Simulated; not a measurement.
# One shape, several levels: KNH2 (SMILES [NH2][K])

Aim: a comparison of 6 runs (BHLYP/STO-3G, BLYP/STO-3G, wB97X/STO-3G, MP2/STO-3G, CCSDT(Q)/STO-3G, CCSD(T)/STO-3G) of KNH2. 

The calculation is run with an electronic-structure code.

54 further runs of the same task are left out: 5 that didn't finish, 49 set aside as unsound or not needed.

### 1 Starting point

The species is KNH2 (4 atoms), meant as a singlet with charge 0. As SMILES, `[NH2][K]`. The H3–N1 distance was set to 2.036 Å, away from the relaxed value. At this shape a bond of the SMILES string is far longer than usual.

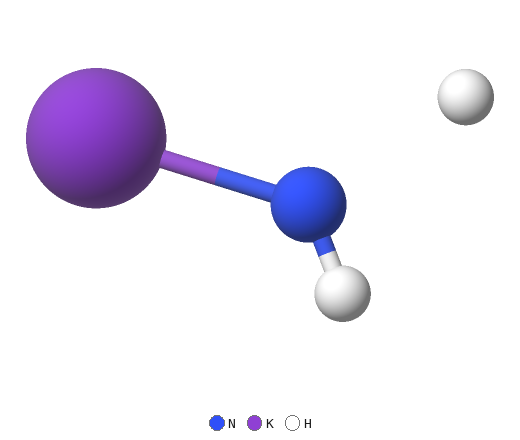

Viewed from a chosen angle; nitrogen blue, potassium purple, hydrogen white.

### 2 A single-point energy at BHLYP/STO-3G (run 1)

run.yaml reads:

```yaml
crystal:
  periodic: [false, false, false]
  atoms:
    - {symbol: N, position_ang: [0.710934, 0.428714, -0.282505]}
    - {symbol: K, position_ang: [2.692134, -0.001186, 0.977695]}
    - {symbol: H, position_ang: [-1.148700, -0.357700, -0.023700]}
    - {symbol: H, position_ang: [0.590534, 1.049614, -1.080005]}
basis:
  gaussian:
    orbitals: STO-3G
hamiltonian:
  xc: {name: BHLYP}
accuracy: high
```

The run is started by

```bash
$ dft run run.yaml --threads 1 --pin off --max-ram 2610MiB --events-out events.jsonl --progress --plain --runs-dir runs
```

The program printed:

```text
Warning: RAYON_NUM_THREADS=1 ignored (pool sized by the plan → 1); use --threads N
Functional definition: BHLYP
  name "BHLYP"
  parameter a = 0.5
  exchange = (1 - a)*b88_x + a*exact_x
  correlation = lyp_c
401 factors; integrals over basis functions are off by at most 9.0e-9 eV
mean field evaluation 1: about -17647.7825 eV, gradient 3.3e1 eV
mean field evaluation 2: about -17606.3735 eV, gradient 8.2e1 eV
mean field evaluation 4: about -17652.1501 eV, gradient 4.5e0 eV
mean field evaluation 8: about -17652.2555 eV, gradient 1.3e-1 eV
mean field evaluation 16: about -17652.2556 eV, gradient 6.2e-5 eV
mean field -17652.25563761 eV, -648.7084295537 hartree, gradient 7.8e-8 eV, S^2 0.000000; 0 other end points of the search recorded, 0 dependent functions left out
reference -17652.25565769 eV, -648.7084302916 hartree; 14, 14 occupied and 6, 6 virtual orbitals, 401 factors
Total energy: -17652.25565769 eV, -648.7084302916 hartree
```

Wall time 1.6 s (1 thread of Arm Neoverse V1, shared host); peak memory 0.11 GiB.

### 3 A single-point energy at BLYP/STO-3G (run 2)

molecule.yaml reads:

```yaml
crystal:
  periodic: [false, false, false]
  atoms:
    - {symbol: N, position_ang: [0.710934, 0.428714, -0.282505]}
    - {symbol: K, position_ang: [2.692134, -0.001186, 0.977695]}
    - {symbol: H, position_ang: [-1.148700, -0.357700, -0.023700]}
    - {symbol: H, position_ang: [0.590534, 1.049614, -1.080005]}
basis:
  gaussian: {orbitals: STO-3G}
hamiltonian: {xc: {name: BLYP}}
accuracy: high
```

The run is started by

```bash
$ dft run molecule.yaml --threads 1 --pin off --max-ram 2610MiB --events-out events.jsonl --progress --plain --runs-dir runs
```

The program printed:

```text
Warning: RAYON_NUM_THREADS=1 ignored (pool sized by the plan → 1); use --threads N
Functional definition: BLYP
  name "BLYP"
  parameter beta = 0.0042
  parameter a = 0.04918
  parameter b = 0.132
  parameter c = 0.2533
  parameter d = 0.349
  exchange = b88_x(beta = beta)
  correlation = lyp_c(a = a, b = b, c = c, d = d)
401 factors; integrals over basis functions are off by at most 9.0e-9 eV
mean field evaluation 1: about -17647.4272 eV, gradient 3.3e1 eV
mean field evaluation 2: about -17583.7930 eV, gradient 1.0e2 eV
mean field evaluation 4: about -17628.5236 eV, gradient 5.5e1 eV
mean field evaluation 8: about -17651.3155 eV, gradient 9.8e0 eV
mean field evaluation 16: about -17651.8916 eV, gradient 1.4e-2 eV
mean field evaluation 32: about -17651.8913 eV, gradient 3.3e-3 eV
mean field -17651.89150969 eV, -648.6950480994 hartree, gradient 4.9e-8 eV, S^2 0.000000; 4 other end points of the search recorded, 0 dependent functions left out
reference -17651.89154932 eV, -648.6950495558 hartree; 14, 14 occupied and 6, 6 virtual orbitals, 401 factors
Total energy: -17651.89154932 eV, -648.6950495558 hartree
```

Run time: 2.9 s. Hardware: 1 thread of Arm Neoverse V1, shared host; peak memory 0.11 GiB.

Run 3 isn't shown in full; the table further down has it.

### 4 A single-point energy at MP2/STO-3G (run 4)

input.yaml reads:

```yaml
crystal:
  periodic: [false, false, false]
  atoms:
    - {symbol: N, position_ang: [0.710934, 0.428714, -0.282505]}
    - {symbol: K, position_ang: [2.692134, -0.001186, 0.977695]}
    - {symbol: H, position_ang: [-1.148700, -0.357700, -0.023700]}
    - {symbol: H, position_ang: [0.590534, 1.049614, -1.080005]}
basis:
  gaussian:
    orbitals: STO-3G
correlation:
  method: mp2
  frozen_orbitals: {H: 0, K: 5, "N": 1}
accuracy: high
```

The run is started by

```bash
$ dft run input.yaml --threads 1 --pin off --max-ram 2610MiB --events-out events.jsonl --progress --plain --runs-dir runs
```

The program printed, cut to the lines that bear on the results:

```text
Warning: RAYON_NUM_THREADS=1 ignored (pool sized by the plan → 1); use --threads N
Functional definition: HF
  name "HF"
[...]
401 factors; integrals over basis functions are off by at most 9.0e-9 eV
[...]
mean field -17623.64383338 eV, -647.6569651418 hartree, gradient 6.7e-8 eV, S^2 0.000000; 0 other end points of the search recorded, 0 dependent functions left out; unrestricted orbitals would lower it
[...]
unrestricted determinant -17627.45447635 eV, -647.7970036880 hartree, S^2 1.8095
6 core orbitals not correlated: weight in the atoms' cores, before any rotation towards them, 1.000 or more for the frozen orbitals, at most 0.000 for the correlated occupied ones
reference -17623.64383338 eV, -647.6569651418 hartree; 8, 8 occupied and 6, 6 virtual orbitals, 401 factors
second order -2.96004028 eV of doubles, -0.00000000 eV of singles
WARN: the method's energy lies above the unrestricted determinant's, so it is not that of the lowest state
Total energy: -17626.60387366 eV, -647.7657446159 hartree
```

Run time: 0.22 s. Hardware: 1 thread of Arm Neoverse V1, shared host.

Run 5 isn't shown in full; the table further down has it.

### 5 The energy at CCSD(T)/STO-3G (run 6)

Changes to molecule.yaml since step 3:

```diff
@@ -8,4 +8,12 @@
 basis:
-  gaussian: {orbitals: STO-3G}
-hamiltonian: {xc: {name: BLYP}}
+  gaussian:
+    orbitals: STO-3G
+magnetization:
+  spin_polarized: false
+  initial_magnetization: 0
+correlation:
+  method: ccsd_t
+  frozen_orbitals: {H: 0, K: 5, "N": 1}
 accuracy: high
+scf:
+  omitted_lower_state_checks: [cluster_reference, increment]
```

The run is started by

```bash
$ dft run molecule.yaml --threads 1 --pin off --max-ram 2610MiB --events-out events.jsonl --progress --plain --runs-dir runs
```

The program printed:

```text
Warning: RAYON_NUM_THREADS=1 ignored (pool sized by the plan → 1); use --threads N
[... 11 lines left out ...]
6 core orbitals not correlated: weight in the atoms' cores, before any rotation towards them, 1.000 or more for the frozen orbitals, at most 0.000 for the correlated occupied ones
[... 45 lines left out ...]
Total energy: -17628.25334619 eV, -647.8263616131 hartree
Checks for a lower state left out: cluster_reference, increment
```

Run time: 0.29 s. Hardware: 1 thread of Arm Neoverse V1, shared host.

### 6 All runs side by side

```
run            level  frozen core orbitals  energy (Eh)  wall time
  1     BHLYP/STO-3G                     –  -648.708430      1.6 s
  2      BLYP/STO-3G                     –  -648.695050      2.9 s
  3     wB97X/STO-3G                     –  -648.714540      8.4 s
  4       MP2/STO-3G                     6  -647.765745     0.22 s
  5  CCSDT(Q)/STO-3G                     6  -647.827382     0.85 s
  6   CCSD(T)/STO-3G                     6  -647.826362     0.29 s
```

### 7 Outcome

| quantity | value |
| --- | --- |
| run 6: total energy | -647.82636 Eh |
| run 6: correlation energy (6 core orbitals frozen) | -169.4 mEh |
| run 6: (T) correction | -7.66 mEh |
| run 6: T1 diagnostic | 0.044 |

In words: Totals of different functionals can't be ranked against each other. In run 6 the T1 diagnostic is large, so a single reference may not serve. In runs 4, 5, 6 the log says that unrestricted orbitals would lower the reference, so the values rest on an unstable closed-shell determinant (other closed-shell runs at this shape may share the fault). In runs 1, 2, 3, 4, 5, 6 the basis is minimal, so the values are rough. All runs together took 14 s, the longest 8.4 s.
